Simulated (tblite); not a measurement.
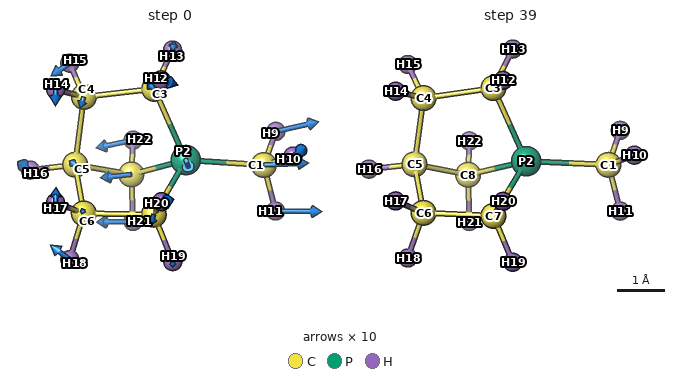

The structure of C7H14P (charge +1) before (left) and after (right) a relaxation, at one scale. The blue arrows give the displacements, 10 times their true length.

The picture is a ball-and-stick view, seen at a tilt.

Computed with GFN2-xTB geometry optimisation, gas phase in tblite 0.8.0. 

> Describe what moved and what it gained.

H11 moves most after the best rigid fit: 0.11 Å. Largest moves by element: H 0.11 Å, C 0.10 Å, P 0.06 Å. Some distances before and after: C1–P2 1.736 → 1.806 Å, P2–C3 1.758 → 1.815 Å, P2–C7 1.778 → 1.815 Å, C4–C5 1.574 → 1.540 Å. Bond angles that change, for instance: C1–P2–C8 116.8° → 122.4°, C4–C3–H13 109.7° → 112.4°, C4–C3–H12 110.5° → 112.9°. Over 39 geometry steps the energy falls by 4.26 kcal/mol. Cost: 0.23 s on 1 thread of Intel(R) Xeon(R) 6975P-C, with other jobs on the host.
